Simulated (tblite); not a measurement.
# Frequency calculation of C₃H₈Si

System: C₃H₈Si, SMILES CC[Si]C.
Method: GFN2-xTB, R-SCC (tblite 0.8.0).

The geometry was optimised with GFN2-xTB.

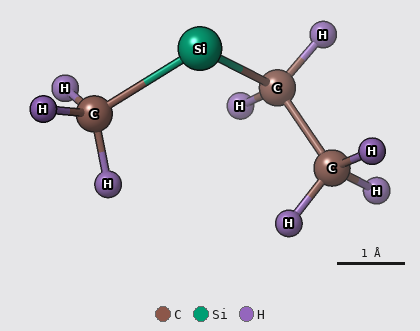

**Figure 1.** The structure as given in the input (ball-and-stick view, seen at a tilt). Bond lengths as drawn: C–C 1.53 Å, C–H 1.09 to 1.10 Å and C–Si 1.93 to 1.94 Å.

Input file (xtb_job.py):
```python
import json
import numpy as np
from tblite.interface import Calculator
from tblite.interface import symbols_to_numbers
from ase.data import atomic_masses

symbols = list(map(str, np.loadtxt("input.xyz", skiprows=2, usecols=0, dtype=str, ndmin=1)))
numbers = np.array(symbols_to_numbers(symbols))
positions = np.loadtxt("input.xyz", skiprows=2, usecols=(1, 2, 3), ndmin=2) / 0.529177210903

tb = Calculator("GFN2-xTB", numbers, positions, charge=0, uhf=0)
tb.set("verbosity", 0)
tb.set("accuracy", 0.01)
result = tb.singlepoint()
h = 0.005  # bohr
n = positions.size
H, D = np.zeros((n, n)), np.zeros((n, 3))
for a in range(n):
    g, d = [], []
    for sign in (1, -1):
        x = positions.ravel().copy()
        x[a] += sign * h
        tb.update(x.reshape(-1, 3))
        y = tb.singlepoint()
        g.append(y.get('gradient').ravel())
        d.append(y.get('dipole'))
    H[a], D[a] = (g[0] - g[1]) / (2 * h), (d[0] - d[1]) / (2 * h)
mass = np.repeat(atomic_masses[numbers], 3)
H = (H + H.T) / 2 / np.sqrt(np.outer(mass, mass))
# project out translations and rotations
com = positions - atomic_masses[numbers] @ positions / atomic_masses[numbers].sum()
T = [np.tile(v, len(numbers)) for v in np.eye(3)] + [np.cross(com, v).ravel() for v in np.eye(3)]
U, sv, _ = np.linalg.svd((np.array(T) * np.sqrt(mass)).T)
Q = U[:, (sv > 1e-3 * sv.max()).sum():]
w, V = np.linalg.eigh(Q.T @ H @ Q)
freq = np.sign(w) * np.sqrt(np.abs(w)) * 5140.487
inten = (((Q @ V).T / np.sqrt(mass)) @ D) ** 2
inten = inten.sum(axis=1) * 974.88
print(f"E = {result.get('energy'):.8f} Eh, max gradient {np.abs(result.get('gradient')).max():.2e} Eh/bohr")
print("mode   frequency/cm^-1   IR/(km/mol)")
for i, (v, s) in enumerate(zip(freq, inten), 1):
    print(f"{i:4d} {v:14.2f} {s:14.3f}")
zpe = freq[freq > 0].sum() / 2 / 219474.63
print(f"imaginary modes: {(freq < -10).sum()}, zero-point energy {zpe:.6f} Eh = {zpe * 2625.4996:.4f} kJ/mol")
out = {k: np.asarray(result.get(k)).tolist() for k in ("energy", "gradient", "charges", "dipole", "orbital-energies", "orbital-occupations")}
out.update(symbols=symbols, positions=(positions * 0.529177210903).tolist(), frequencies=freq.tolist(), intensities=inten.tolist(), zpe=zpe)
json.dump(out, open("results.json", "w"))
```

File input.xyz:
```
12

C     -0.796806     1.460147     0.349917
C     -0.484636     0.090042     0.948051
Si     1.366928    -0.372470     0.624166
C      1.154107    -1.376151    -1.005741
H     -0.633294     1.460781    -0.727199
H     -1.833011     1.743122     0.532643
H     -0.154708     2.224061     0.786365
H     -1.177889    -0.646354     0.526345
H     -0.685165     0.127518     2.022449
H      0.636147    -2.317105    -0.816866
H      0.572833    -0.827034    -1.747532
H      2.112694    -1.621757    -1.458697
```

Hardware: 1 thread of Intel Xeon @ 2.70GHz, 189 GiB of memory available, shared host.

Launch command:
```bash
python xtb_job.py
```

Log:
```
E = -12.15654378 Eh, max gradient 2.46e-05 Eh/bohr
mode   frequency/cm^-1   IR/(km/mol)
   1          43.64          0.178
   2          83.65          0.024
   3         190.60          1.906
   4         240.64          0.116
   5         263.04          4.572
   6         637.49         48.327
   7         679.20         78.736
   8         709.52          2.178
   9         746.70         45.709
  10         823.15         56.638
  11         971.93         10.587
  12        1006.15          0.609
  13        1059.08         10.693
  14        1240.72          1.397
  15        1277.04          0.734
  16        1365.10          1.231
  17        1420.95          0.392
  18        1480.52          0.228
  19        1493.57          0.953
  20        1500.53          0.952
  21        1515.68          0.809
  22        1520.64          2.117
  23        2914.87         43.915
  24        2954.50         37.332
  25        2981.82         23.939
  26        2986.18         22.405
  27        3000.31         62.709
  28        3007.21         65.576
  29        3019.33         38.212
  30        3019.77         23.635
imaginary modes: 0, zero-point energy 0.100589 Eh = 264.0966 kJ/mol
```

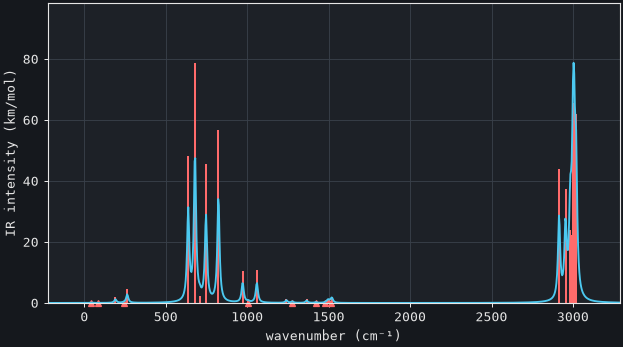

**Figure 2.** Harmonic infrared spectrum, unscaled: sticks (degenerate modes added up, dark ones marked on the axis) with a Lorentzian envelope of 16 cm⁻¹ full width, scaled to the tallest stick. 30 modes from 44 to 3020 cm⁻¹, none imaginary. The strongest line is at 679 cm⁻¹ (79 km/mol).

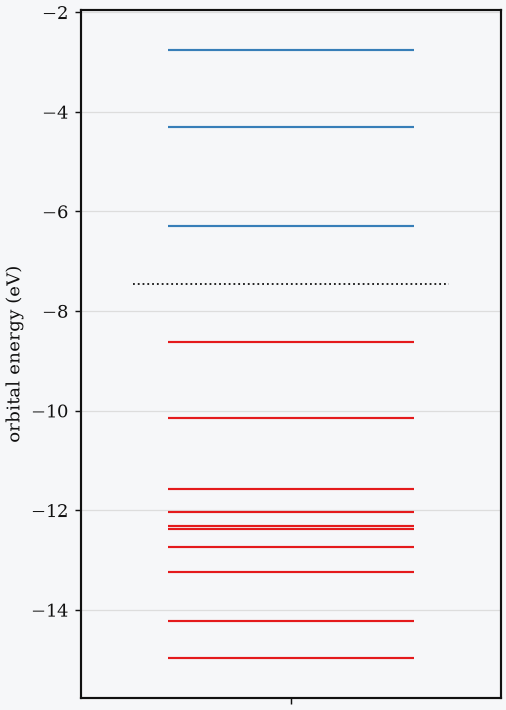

**Figure 3.** Orbital energies near the frontier; the dotted line parts filled from empty levels, and levels within 0.02 eV of each other stand side by side. Highest filled −8.63 eV, lowest empty −6.29 eV, 2.34 eV apart.

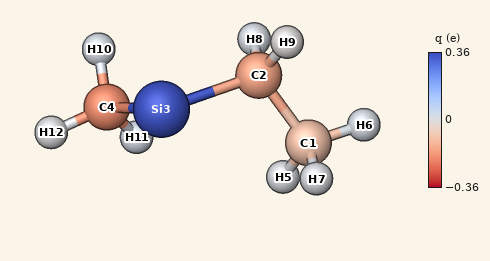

**Figure 4.** Mulliken charges, as the colour of each atom (ball-and-stick view, seen at a tilt; atoms are numbered from 1 in the order of the input). By element: C −0.20 to −0.09, Si +0.34 and H 0.00 to +0.02 e.

Summary:

```json
{"quantity": "outcome", "value": "converged"}
{"quantity": "total energy", "value": "−12.156544 hartree"}
{"quantity": "basis functions", "value": "29"}
{"quantity": "largest force", "value": "0.002 eV/Å"}
{"quantity": "HOMO", "value": "−8.63 eV"}
{"quantity": "LUMO", "value": "−6.29 eV"}
{"quantity": "zero-point energy", "value": "0.100589 hartree"}
{"quantity": "dipole moment", "value": "0.85 D"}
{"quantity": "wavenumbers, lowest and highest", "value": "44 and 3020 cm⁻¹"}
{"quantity": "wall time", "value": "0.97 s"}
{"quantity": "peak memory", "value": "0.069 GiB"}
```
